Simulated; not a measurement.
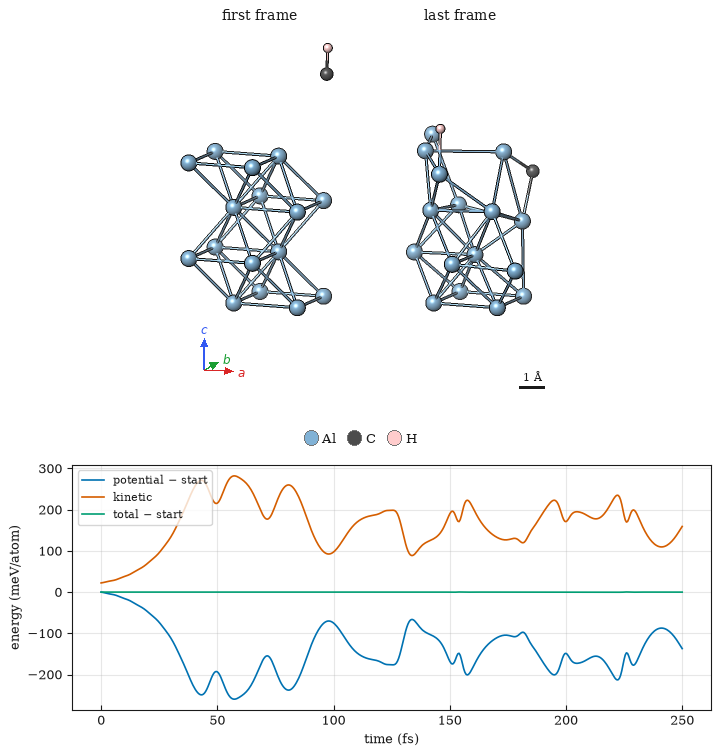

First-principles dynamics of CH on Al(100) (18 atoms in the cell), 250 fs long. Style: ball-and-stick. Shown: the simulation cell, with the vacuum cut short, slightly off an axis. Bonds to atoms that aren't drawn are left out.

Level of theory: DFT PBE, scalar-relativistic, plane waves, PAW. Run with plane-wave cutoff 420 eV; k-point mesh 2 × 2 × 1; Fermi-Dirac smearing 0.1 eV; low-accuracy preset; 4 atoms held fixed; constant energy (NVE); time step 0.5 fs; at the start 2 atoms move with typed velocities and the others are at rest.

Q: Check the integration.

A: The total energy stays between −0.35 and 0.31 meV per atom of its start. A straight-line fit has a slope that amounts to −0.026 meV per atom over 250 fs (under 0.1 % of the mean kinetic energy), and the ripple about it is 0.1 % of the kinetic energy's fluctuation. With a drift under 2 % and a ripple under 7 %, the integration is accurate. Over the second half the temperature averages 1619 K (spread ±366 K). It is well above the start because potential energy is released as heat. The potential energy in the second half lies on average 141 meV per atom below the first frame.

Limits of the set-up: the k-point mesh may be coarse for a cell with partly filled bands; the program's low-accuracy preset was used; the periodic images lie only 5.7 Å apart, so the values are limited by the cell's size.

Time and hardware: the PBE dynamics run behind this (18 atoms in its input) took 21 min on one thread of AMD EPYC 9R14 (Zen 4), with a peak memory of 0.82 GiB. The command was `dft run input.yaml --threads 1 --pin off --max-ram 3072MiB --backend cpu --events-out ev --progress --plain --runs-dir out`. The host was shared, so the time is rough. The program was a development build.
